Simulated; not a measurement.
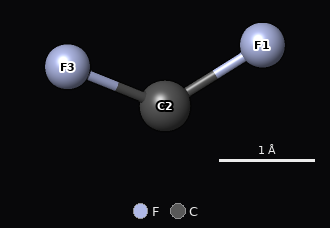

*The input geometry (ball-and-stick view, seen at a tilt; atoms are numbered from 1 in the order of the input).*

Bond lengths as drawn: C–F 1.21 Å.

**Energy and gradient calculation of CF$_{2}$ (charge +1)**

CF$_{2}$, charge +1, multiplicity 4, SMILES F[C+]F, computed with CCSDT(Q)/pcseg-0, UHF.

The geometry is that of the parent species in another charge or spin state. The geometry comes from this level: PBE0-D4/def2-TZVP. Figures and captions count atoms from 1; the log counts them from 0 in places.

**Input file**
```yaml
crystal:
  periodic: [false, false, false]
  atoms:
    - symbol: F
      position_ang: [0.379110, 0.972980, 0.316190]
    - symbol: C
      position_ang: [0.275710, -0.221360, 0.127270]
    - symbol: F
      position_ang: [-0.654830, -0.751620, -0.443470]
basis:
  gaussian:
    orbitals: pcseg-0.json
    fitting: {mean_field: def2-universal-jkfit}
total_charge: 1
magnetization:
  spin_polarized: true
  initial_magnetization: 3
correlation:
  method: ccsdt_q
  electrons: outside_noble_gas
accuracy: high
output: {forces: true}
```

Run on 1 thread of Arm Neoverse V2, 24 GiB of memory available, shared host.

Launched with:
```bash
dft run job.yaml --threads 1 --pin off --max-ram 3480MiB --events-out events.jsonl --progress --plain --runs-dir runs
```

**Output**
```
Functional definition: HF
  name "HF"
  exchange = exact_x
  correlation = 0
229 factors; integrals over basis functions are off by at most 3.4e-3 eV
mean field evaluation 1: about -6399.2915 eV, gradient 1.6e1 eV
mean field evaluation 2: about -6400.7038 eV, gradient 6.4e0 eV
mean field evaluation 4: about -6400.9945 eV, gradient 9.1e-1 eV
mean field evaluation 8: about -6401.0078 eV, gradient 7.8e-2 eV
mean field evaluation 16: about -6401.0081 eV, gradient 3.8e-6 eV
mean field evaluation 32: about -6400.9263 eV, gradient 2.8e0 eV
mean field evaluation 64: about -6401.2928 eV, gradient 9.2e-1 eV
mean field evaluation 96: about -6401.3206 eV, gradient 3.2e-6 eV
mean field evaluation 128: about -6401.3470 eV, gradient 1.0e0 eV
mean field evaluation 160: about -6398.5360 eV, gradient 2.7e-1 eV
mean field evaluation 192: about -6398.3039 eV, gradient 1.2e0 eV
mean field evaluation 224: about -6401.3206 eV, gradient 3.2e-6 eV
mean field evaluation 256: about -6401.3729 eV, gradient 4.8e-2 eV
mean field -6401.37298139 eV, -235.2461180597 hartree, gradient 2.6e-8 eV, S^2 3.755949; 15 other end points of the search recorded, 0 dependent functions left out
determinant -6401.37298139 eV, -235.2461180597 hartree, with singles and doubles -6409.12377933 eV, -235.5309546302 hartree
determinant -6401.32064143 eV, -235.2441946015 hartree, with singles and doubles -6409.11502624 eV, -235.5306329603 hartree
determinant -6401.00812732 eV, -235.2327099199 hartree, with singles and doubles -6409.25367115 eV, -235.5357280665 hartree
determinant -6400.99118139 eV, -235.2320871686 hartree, with singles and doubles -6409.18013528 eV, -235.5330256733 hartree
determinant -6398.53975884 eV, -235.1419990513 hartree, with singles and doubles -6407.13834422 eV, -235.4579912356 hartree
determinant -6398.31252123 eV, -235.1336482233 hartree, with singles and doubles -6406.91848736 eV, -235.4499116450 hartree
determinant -6401.37298139 eV, -235.2461180597 hartree, with singles and doubles -6409.22408100 eV, -235.5346406486 hartree
determinant -6401.32064143 eV, -235.2441946015 hartree, with singles and doubles -6409.15957883 eV, -235.5322702376 hartree
determinant -6401.00812732 eV, -235.2327099199 hartree, with singles and doubles -6409.25534586 eV, -235.5357896111 hartree
determinant -6400.99118139 eV, -235.2320871686 hartree, with singles and doubles -6409.18036727 eV, -235.5330341988 hartree
3 core orbitals not correlated: weight in the atoms' cores, before any rotation towards them, 1.000 or more for the frozen orbitals, at most 0.000 for the correlated occupied ones
reference -6401.00812732 eV, -235.2327099199 hartree; 10, 7 occupied and 14, 17 virtual orbitals, 229 factors
second order -8.00421311 eV of doubles, -0.00000000 eV of singles
cycle   1  -7.67801499 eV  change   -8.3e-1 eV  update   6.6e-2
cycle   2  -8.30949481 eV  change   -6.3e-1 eV  update   3.6e-2
cycle   3  -8.43131206 eV  change   -1.2e-1 eV  update   1.6e-2
cycle   4  -8.44008838 eV  change   -8.8e-3 eV  update   7.5e-3
cycle   5  -8.44698016 eV  change   -6.9e-3 eV  update   3.6e-3
cycle   6  -8.44901992 eV  change   -2.0e-3 eV  update   2.2e-3
cycle   7  -8.45069387 eV  change   -1.7e-3 eV  update   1.5e-3
cycle   8  -8.45190380 eV  change   -1.2e-3 eV  update   8.6e-4
cycle   9  -8.45117729 eV  change    7.3e-4 eV  update   4.0e-4
cycle  10  -8.45126560 eV  change   -8.8e-5 eV  update   1.9e-4
cycle  11  -8.45122464 eV  change    4.1e-5 eV  update   8.3e-5
cycle  12  -8.45128479 eV  change   -6.0e-5 eV  update   3.8e-5
cycle  13  -8.45123646 eV  change    4.8e-5 eV  update   1.9e-5
cycle  14  -8.45121127 eV  change    2.5e-5 eV  update   8.7e-6
cycle  15  -8.45120579 eV  change    5.5e-6 eV  update   4.4e-6
cycle  16  -8.45121258 eV  change   -6.8e-6 eV  update   2.3e-6
cycle  17  -8.45121552 eV  change   -2.9e-6 eV  update   1.4e-6
cycle  18  -8.45121442 eV  change    1.1e-6 eV  update   9.3e-7
cycle  19  -8.45121253 eV  change    1.9e-6 eV  update   5.3e-7
cycle  20  -8.45121241 eV  change    1.2e-7 eV  update   2.9e-7
cycle  21  -8.45121266 eV  change   -2.5e-7 eV  update   1.7e-7
cycle  22  -8.45121273 eV  change   -6.9e-8 eV  update   1.0e-7
cycle  23  -8.45121277 eV  change   -4.2e-8 eV  update   5.5e-8
cycle  24  -8.45121280 eV  change   -3.4e-8 eV  update   3.6e-8
cycle  25  -8.45121283 eV  change   -2.7e-8 eV  update   2.3e-8
cycle  26  -8.45121281 eV  change    2.5e-8 eV  update   1.5e-8
cycle  27  -8.45121280 eV  change    6.1e-9 eV  update   9.1e-9
cycle  28  -8.45121278 eV  change    1.6e-8 eV  update   5.1e-9
cycle  29  -8.45121277 eV  change    8.5e-9 eV  update   2.5e-9
cycle  30  -8.45121277 eV  change    1.3e-9 eV  update   1.1e-9
cycle  31  -8.45121277 eV  change   7.5e-10 eV  update  5.4e-10
perturbative correction -0.03075244 eV, -0.0011301312 hartree
WARN: these amplitudes may be one of several solutions (largest doubles amplitude 0.10, level shift 9.21 eV)
the calculation of the forces begins
Total energy: -6409.49009253 eV, -235.5444163921 hartree
Atom 0 at     0.379110     0.972980     0.316190 Å, force    -0.230047    14.391898     1.464161 eV/Å
Atom 1 at     0.275710    -0.221360     0.127270 Å, force    11.959958    -9.602163     5.520897 eV/Å
Atom 2 at    -0.654830    -0.751620    -0.443470 Å, force   -11.729911    -4.789734    -6.985058 eV/Å
Dipole moment:     0.038533    -0.030937     0.017787 e Å
```

**Summary**

```csv
quantity,value
outcome,converged
total energy,−235.544416 hartree
SCF energy,−235.232710 hartree
MP2 energy,−235.526859 hartree
correlation energy,−0.311706 hartree
basis functions,27
largest force,16.301 eV/Å
T1 diagnostic,0.019
⟨S²⟩,3.780
SCF solution under orbital rotations,saddle
wall time,2.3 min
peak memory,1.6 GiB
```
